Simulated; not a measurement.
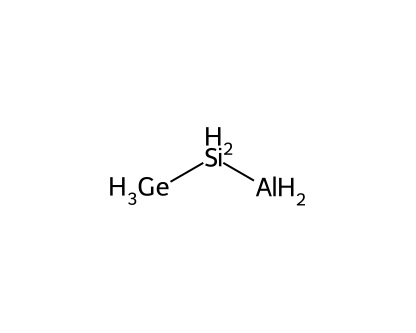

Structural formula above. The computed structure is the end point of a PBE-D4/def2-SVP optimisation. No frequency run is at hand to confirm it as a minimum.

What does the molecule look like in three dimensions?

Formula AlGeH₇Si. Its SMILES string is `[AlH2][SiH2][GeH3]`. Among its groups: Si–H bond. Coordination: 1 Al trigonal planar; 1 Si tetrahedral; 1 Ge tetrahedral.

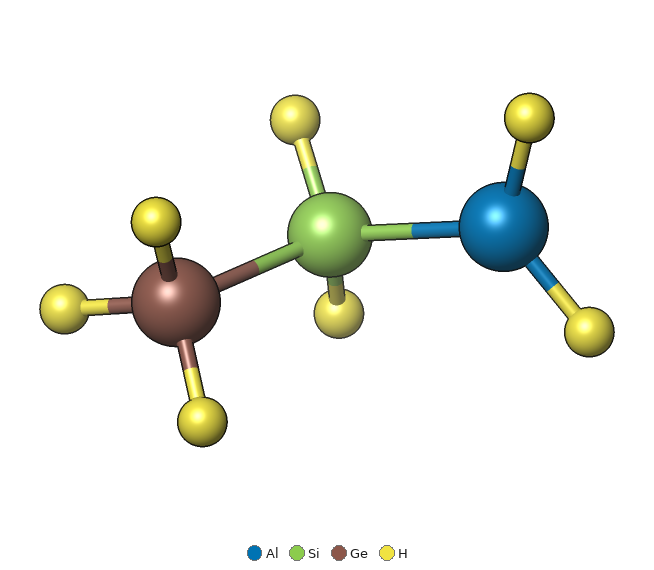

A run of the calculation behind this (10 atoms in its input) needed 31 s on 2 threads of Arm Neoverse V2. The host was shared, so the time is rough. The program was a development build.
